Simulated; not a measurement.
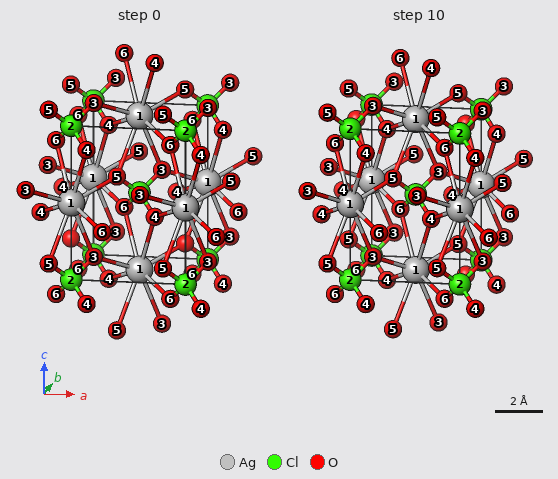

The structure of solid AgClO4 (set up in I-42m) before (left) and after (right) a relaxation, at one scale.

The picture is a ball-and-stick view of the conventional cell (2 times the calculation's cell), seen slightly off an axis. Lengths and directions refer to the drawn axes.

The calculation used DFT LDA, scalar-relativistic, plane waves, PAW. Settings: plane-wave cutoff 420 eV; k-point mesh 6 × 6 × 6; occupations gaussian; smearing width 0.02 eV; no spin polarisation; cell and atoms relaxed; force threshold 0.005 eV/Å; at most 80 steps.

Q: Describe what moved and what it gained.

A: After 8 accepted moves (10 points after the start) the energy has fallen by 24.7 meV per atom. Largest force component: 0.5 eV/Å at the start, 0.00043 eV/Å at the end. The pressure goes from −1.37 to −0.04 GPa. At 2 points the geometry stayed and the basis and grid were re-selected for the new cell (energy shift of 4.2 meV per atom at most each time). The largest moves relative to the cell, 0.062 Å, are those of O3, O4, O5 and O6. O4 goes along [3 −3 −1]. Ag and Cl stay in place. The volume changes by −9.7 %, with a = b 4.976 → 4.776 Å (−4.0 %), c 6.746 → 6.615 Å (−1.9 %). Among the contacts that change: Ag1–O3 2.504 → 2.362 Å, Ag1–O3 (another image) 2.779 → 2.720 Å, Cl2–O3 1.440 → 1.452 Å. Bond angles that change, for instance: O3–Ag1–O5 140.3° → 137.6°. The space group stays I-42m (No. 121).

The LDA cell relaxation behind this (6 atoms in its input) needed 81 s of wall time on 2 threads of Intel Xeon at 2.5 GHz (Skylake/Cascade Lake), with a peak memory of 0.39 GiB. The command was `dft run input.yaml --threads 2 --pin off --max-ram 6144MiB --backend cpu --events-out ev --progress --plain --runs-dir out`. The host was shared, so the time is rough. The program was a development build.
